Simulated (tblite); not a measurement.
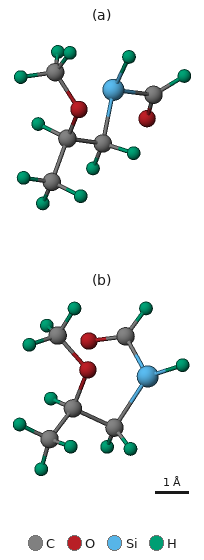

The structure of C₅H₁₁O₂Si (multiplicity 2) before (top) and after (bottom) a relaxation, at one scale.

Style: ball-and-stick. Shown from a free direction.

These are results of tblite, GFN2-xTB geometry optimisation, gas phase, not measurements. 

Describe what moved and what it gained.

Answer. The largest move after the best rigid fit is that of an O atom, 2.51 Å. By element the largest moves are O 2.51 Å, H 2.17 Å, Si 1.35 Å, C 1.33 Å. Near-neighbour distances that change, for instance: O–Si 3.023 → 2.442 Å, C–O 1.371 → 1.432 Å, C–Si 1.843 → 1.901 Å, C–O 1.358 → 1.405 Å. Bond angles that change, for instance: C–Si–H 109.3° → 121.6°, O–C–C 111.3° → 103.6°, C–C–Si 108.9° → 101.4°. Among other motions, groups turn about C–O by about 35°, C–C by about 30°. Over 233 geometry steps the energy falls by 21.2 kcal/mol. Cost: 1.6 s on 1 thread of Arm Neoverse V2 (shared host).
